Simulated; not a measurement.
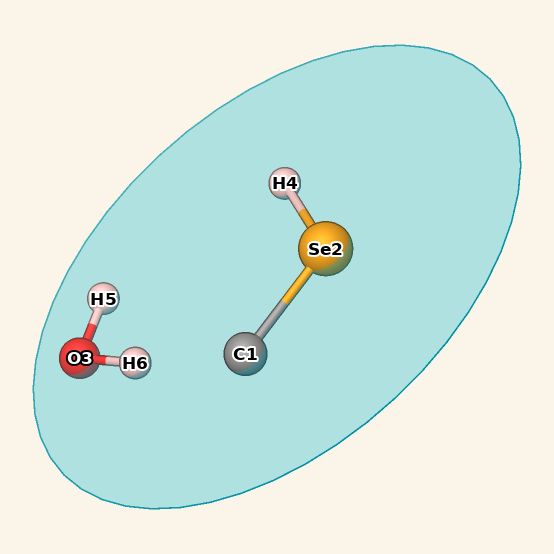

A disc through the centre of mass is drawn in. Atoms fade into the background with distance from the viewer. The species has charge −1 and is a spin singlet. Computed geometry: PBE0-D4/def2-TZVPD optimisation. No frequency run is at hand to confirm it as a minimum.

### Is the plane of the disc a mirror plane of the structure?

Yes. The reflection leaves C1, Se2, O3, H4, H5, H6 in place. The point group is Cs.

Run time: the PBE0-D4/def2-TZVPD run behind this (6 atoms in its input) took 2.1 min of wall time on 2 threads of Intel Xeon 6975P-C. The host was shared with other jobs. The program was a development build.
